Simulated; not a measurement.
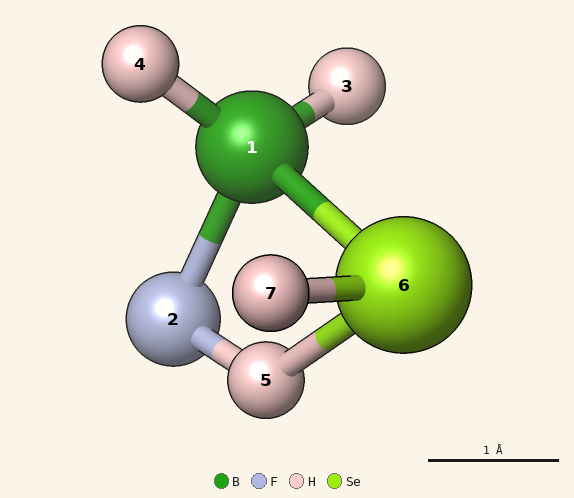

Orthographic view with a scale bar. The geometry was computed by a saddle-point search with PBE0-D4/def2-TZVP.

Write Cartesian coordinates in Å in the frame of the picture: x to the right, y up, z towards the viewer, origin at the mean of the atomic positions.

```xyz
7
BFH4Se
B   -0.10   0.60  -0.46
F   -0.71  -0.73  -1.04
H    0.64   1.07  -1.28
H   -0.96   1.24   0.05
H    0.01  -1.20  -0.23
Se   1.07  -0.46   0.95
H    0.05  -0.53   2.00
```

Time and hardware: the run behind this (7 atoms in its input) took 4.4 s on 2 threads of Arm Neoverse V2. The host was shared, and the program was a development build.
